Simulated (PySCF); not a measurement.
**C5H10N2: runs on many settings**

Which settings matter for C5H10N2 (`CCN1CCC=N1`)?

Programs: PySCF 2.14.0, with density-fitted response routines of our own. Each step states its level of theory. These are calculated values for one molecule, in the gas phase or a continuum, unless marked as measured. Atoms are numbered from 0 throughout.

### Step 1. The starting structure

17 atoms, charge 0, multiplicity 1; geometry from: GFN2-xTB.

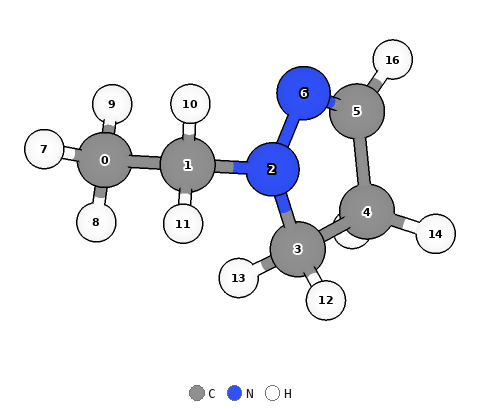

The starting geometry (carbon grey, nitrogen blue, hydrogen white), atoms numbered.

### Step 2. NMR shieldings: HSE06/pcSseg-1

What the job is given:

```
{"job": {"kind": "nmr", "xc": "HSE06", "basis": "pcSseg-1", "pop": false}, "charge": 0, "multiplicity": 1}
C      2.164873    -0.085648     0.581832
C      1.399445     0.348897    -0.671658
N     -0.028725     0.382360    -0.512481
C     -0.806108    -0.849618    -0.322416
C     -2.076986    -0.353220     0.382100
C     -1.683628     1.076313     0.676578
N     -0.555240     1.401000     0.191522
H      3.233391     0.021488     0.416517
H      1.958436    -1.124716     0.828727
H      1.874584     0.538843     1.423573
H      1.701045     1.362591    -0.944714
H      1.627434    -0.321979    -1.505121
H     -1.003156    -1.303073    -1.296936
H     -0.254772    -1.570764     0.292173
H     -2.950123    -0.384103    -0.273011
H     -2.313657    -0.907868     1.291270
H     -2.293811     1.781526     1.205253
```

Method: GIAO HSE06/pcSseg-1 NMR shielding, non-relativistic, gas phase.

Launch:

```
$ OMP_NUM_THREADS=1 python probes_run.py task.json out
```

One launch serves the whole session: the jobs run in the order shown.

Standard output:

```text
coarse grid: 13760 points
cycle   1  E = -305.5520425528  dE =  9.205e-01  |g| = 3.750e-01  |ddm| = 3.638e+00
cycle   2  E = -305.5506756308  dE =  1.367e-03  |g| = 3.953e-01  |ddm| = 7.357e-01
cycle   3  E = -305.5903938739  dE = -3.972e-02  |g| = 5.291e-02  |ddm| = 3.551e-01
cycle   4  E = -305.5908195520  dE = -4.257e-04  |g| = 2.566e-02  |ddm| = 5.788e-02
cycle   5  E = -305.5909366465  dE = -1.171e-04  |g| = 9.300e-03  |ddm| = 2.768e-02
cycle   6  E = -305.5909530411  dE = -1.639e-05  |g| = 3.351e-03  |ddm| = 1.028e-02
cycle   7  E = -305.5909555889  dE = -2.548e-06  |g| = 8.617e-04  |ddm| = 3.201e-03
final grid: 131744 points
cycle   8  E = -305.6355425801  dE = -5.144e-05  |g| = 6.885e-03  |ddm| = 3.130e-02
cycle   9  E = -305.6355355437  dE =  7.036e-06  |g| = 8.624e-03  |ddm| = 1.414e-02
cycle  10  E = -305.6355544173  dE = -1.887e-05  |g| = 1.631e-03  |ddm| = 8.496e-03
cycle  11  E = -305.6355550214  dE = -6.041e-07  |g| = 3.869e-04  |ddm| = 1.650e-03
cycle  12  E = -305.6355550571  dE = -3.574e-08  |g| = 1.113e-04  |ddm| = 3.720e-04
cycle  13  E = -305.6355550594  dE = -2.258e-09  |g| = 4.583e-05  |ddm| = 1.220e-04
cycle  14  E = -305.6355550598  dE = -4.113e-10  |g| = 7.424e-06  |ddm| = 3.450e-05
converged SCF energy = -305.6355550598

GIAO shielding tensors (ppm)
atom      isotropic    diamagn.    paramagn.     s11        s22        s33       span
  0 C      176.334     248.834     -72.500    161.676    179.136    188.189     26.513
  1 C      138.193     244.310    -106.116    114.511    131.874    168.194     53.683
  2 N      115.612     328.433    -212.821     36.709     71.663    238.463    201.754
  3 C      139.859     246.849    -106.990    108.738    138.395    172.444     63.706
  4 C      148.975     253.447    -104.472    119.098    155.289    172.538     53.441
  5 C       52.434     254.569    -202.136    -42.703     88.648    111.356    154.058
  6 N     -128.632     324.215    -452.847   -424.139   -112.163    150.406    574.545
  7 H       31.113      28.370       2.743     27.054     28.098     38.189     11.135
  8 H       30.453      31.001      -0.548     25.563     30.214     35.581     10.018
  9 H       30.829      30.629       0.200     26.408     29.900     36.180      9.772
 10 H       27.772      29.891      -2.119     22.650     27.533     33.132     10.482
 11 H       28.607      30.626      -2.020     23.746     28.276     33.799     10.053
 12 H       28.329      30.921      -2.592     23.828     26.898     34.262     10.434
 13 H       28.475      32.245      -3.771     22.763     29.522     33.139     10.375
 14 H       28.816      29.719      -0.903     24.344     26.722     35.382     11.038
 15 H       28.889      30.451      -1.562     25.015     26.865     34.787      9.772
 16 H       25.652      30.853      -5.201     23.709     25.722     27.525      3.816
```

It took 27 s on 1 thread of AMD EPYC 9R45, shared host; peak memory 0.96 GiB.

Shifts follow as δ = σ(reference) − σ, with reference shieldings (ppm) from runs at the same level and on the same kind of geometry: ¹H TMS 31.72, ¹³C TMS 186.2, ¹⁵N NH3 267.3. The references are single molecules in the gas phase, so shifts against H2O, NH3, PH3, H3PO4 or CFCl3 are not on the usual liquid scales and can be off by tens of ppm. Atoms listed in one row are averaged.

| atoms | environment | σ (ppm) | δ (ppm) |
| --- | --- | --- | --- |
| C5 | C=N carbon | 52.4 | 133.8 |
| C1 | sp3 CH2 bonded to N | 138.2 | 48.0 |
| C3 | sp3 CH2 bonded to N | 139.9 | 46.4 |
| C4 | sp3 CH2 in a ring | 149.0 | 37.3 |
| C0 | methyl carbon | 176.3 | 9.9 |
| H16 | hydrogen on a C=N carbon | 25.65 | 6.07 |
| H10, H11 | hydrogen on an sp3 CH2 bonded to N | 28.19 | 3.53 |
| H12, H13 | hydrogen on an sp3 CH2 bonded to N | 28.40 | 3.32 |
| H14, H15 | hydrogen on an sp3 CH2 in a ring | 28.85 | 2.87 |
| H7, H8, H9 | hydrogen on a methyl carbon | 30.80 | 0.92 |
| N6 | imine nitrogen | -128.6 | 395.9 |
| N2 | nitrogen bonded to 2 C, N, in a 5-membered ring | 115.6 | 151.7 |

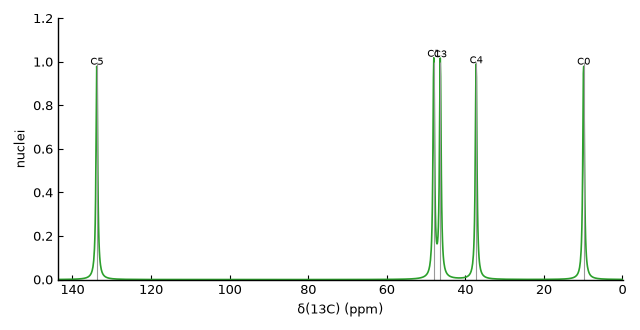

¹³C lines at the computed shifts, without couplings. Lines are broadened to a width of 0.50 ppm (Lorentzian).

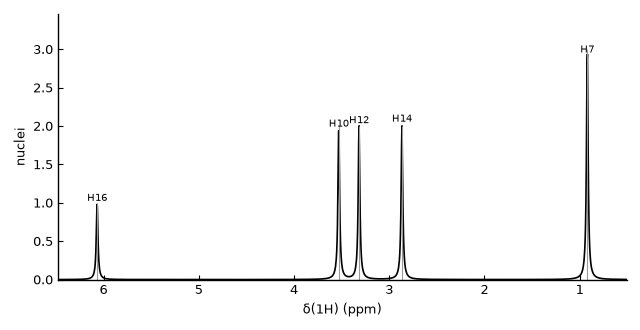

¹H lines at the computed shifts, without couplings. Lines are broadened to a width of 0.02 ppm (Lorentzian).

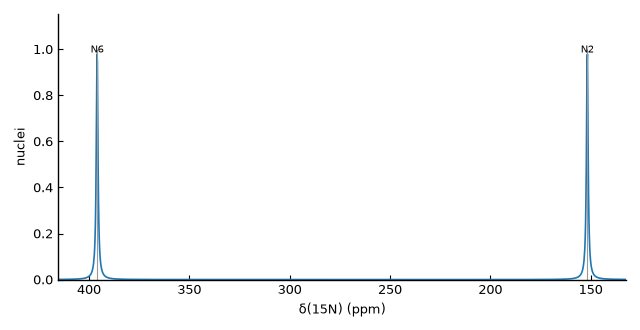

¹⁵N lines at the computed shifts, without couplings. Lines are broadened to a width of 0.98 ppm (Lorentzian).

Ring of atoms N2, C3, C4, C5, N6: NICS(0) -3.4, NICS(1) -2.9, NICS(1)zz -3.4 ppm (means of both faces). The ring holds saturated atoms, so no π current runs round it: these values come from its σ bonds, any local π bonds and neighbouring rings, and say nothing of aromaticity.

Orbitals, density, ELF and potential are computed afterwards from the orbital file.

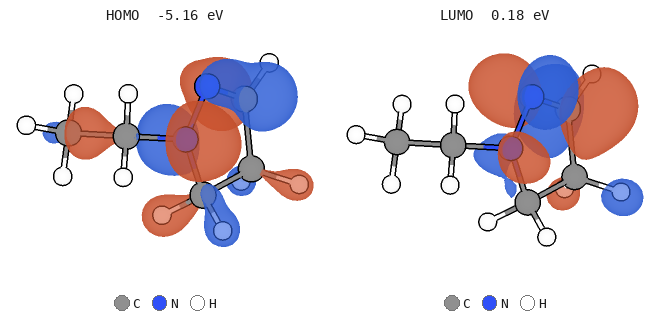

Frontier orbitals at HSE06/pcSseg-1; each surface holds 70 % of the orbital's density, blue and red mark the sign.

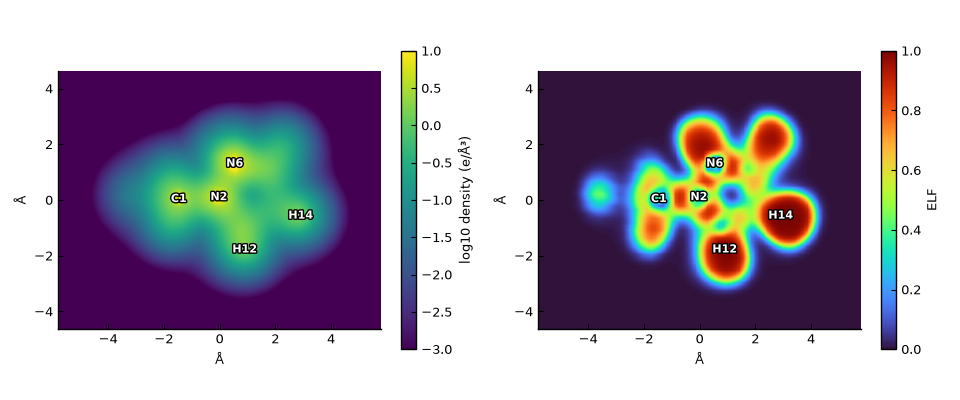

Density (left) and ELF (right) in a plane through or near 5 of the atoms.

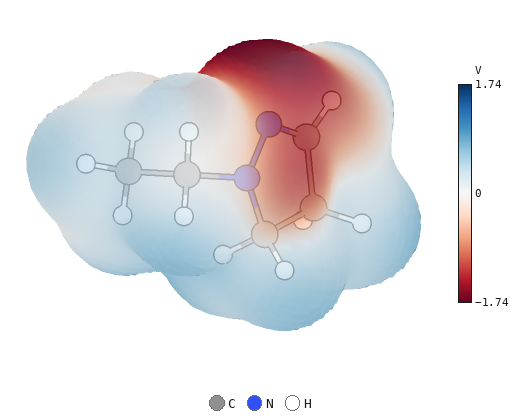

Electrostatic potential on the surface of density 0.002 e/bohr³; red is low, blue high. It runs from -1.74 V near N6 to 0.75 V near H15.

### Step 3. NMR shieldings: OPBE/IGLO-II

The job, as its differences from that of step 2:

```diff
@@ -1,2 +1,2 @@
-{"job": {"kind": "nmr", "xc": "HSE06", "basis": "pcSseg-1", "pop": false}, "charge": 0, "multiplicity": 1}
+{"job": {"kind": "nmr", "xc": "OPBE", "basis": "IGLO-II", "pop": true}, "charge": 0, "multiplicity": 1}
 C      2.164873    -0.085648     0.581832
```

Level: GIAO OPBE/IGLO-II NMR shielding, non-relativistic, gas phase.

Standard output:

```text
coarse grid: 13760 points
cycle   1  E = -305.9353003963  dE =  7.230e-01  |g| = 4.862e-01  |ddm| = 3.159e+00
cycle   2  E = -305.8894341644  dE =  4.587e-02  |g| = 6.443e-01  |ddm| = 1.107e+00
cycle   3  E = -305.9985588739  dE = -1.091e-01  |g| = 8.481e-02  |ddm| = 6.073e-01
cycle   4  E = -305.9985479226  dE =  1.095e-05  |g| = 8.038e-02  |ddm| = 1.410e-01
cycle   5  E = -305.9999970985  dE = -1.449e-03  |g| = 2.378e-02  |ddm| = 8.303e-02
cycle   6  E = -306.0001155823  dE = -1.185e-04  |g| = 8.937e-03  |ddm| = 2.200e-02
cycle   7  E = -306.0001315292  dE = -1.595e-05  |g| = 1.444e-03  |ddm| = 7.168e-03
cycle   8  E = -306.0001319409  dE = -4.116e-07  |g| = 4.498e-04  |ddm| = 1.886e-03
final grid: 131744 points
cycle   9  E = -305.9560587481  dE = -4.378e-04  |g| = 9.056e-03  |ddm| = 5.317e-02
cycle  10  E = -305.9560381122  dE =  2.064e-05  |g| = 1.295e-02  |ddm| = 1.607e-02
cycle  11  E = -305.9560775751  dE = -3.946e-05  |g| = 2.277e-03  |ddm| = 9.725e-03
cycle  12  E = -305.9560782245  dE = -6.494e-07  |g| = 1.559e-03  |ddm| = 3.261e-03
cycle  13  E = -305.9560788218  dE = -5.973e-07  |g| = 3.142e-04  |ddm| = 1.408e-03
cycle  14  E = -305.9560788412  dE = -1.948e-08  |g| = 1.168e-04  |ddm| = 3.100e-04
cycle  15  E = -305.9560788438  dE = -2.565e-09  |g| = 2.869e-05  |ddm| = 1.049e-04
cycle  16  E = -305.9560788440  dE = -1.755e-10  |g| = 7.688e-06  |ddm| = 3.641e-05
converged SCF energy = -305.9560788440

GIAO shielding tensors (ppm)
atom      isotropic    diamagn.    paramagn.     s11        s22        s33       span
  0 C      180.237     245.238     -65.001    166.281    182.043    192.388     26.107
  1 C      141.670     241.666     -99.996    116.581    136.590    171.840     55.259
  2 N      115.352     321.943    -206.591     45.256     73.368    227.433    182.177
  3 C      142.780     246.663    -103.883    110.915    141.858    175.568     64.652
  4 C      152.554     248.561     -96.008    122.561    158.832    176.268     53.707
  5 C       66.809     257.207    -190.398    -13.920     98.133    116.213    130.133
  6 N      -92.477     320.862    -413.339   -351.718    -78.344    152.631    504.349
  7 H       31.432      29.177       2.255     27.382     28.705     38.208     10.825
  8 H       30.771      31.086      -0.314     25.897     30.580     35.838      9.941
  9 H       31.148      30.417       0.731     26.840     30.267     36.337      9.497
 10 H       27.968      29.860      -1.892     22.919     27.875     33.111     10.191
 11 H       28.729      30.559      -1.829     23.955     28.537     33.696      9.741
 12 H       28.572      31.182      -2.611     24.142     27.334     34.239     10.097
 13 H       28.478      32.394      -3.916     22.711     29.658     33.063     10.352
 14 H       29.046      29.922      -0.876     24.536     27.140     35.461     10.925
 15 H       29.026      30.462      -1.435     25.209     27.064     34.806      9.597
 16 H       26.131      31.048      -4.917     24.193     26.328     27.871      3.678
```

Wall time 24 s (1 thread of AMD EPYC 9R45, shared host); peak memory 0.77 GiB.

This run: δ C5 123.3, C1 48.4, C3 47.3, C4 37.5, H16 5.87, H10 3.65 ppm (means over like atoms).

[end of part 1 of 2]
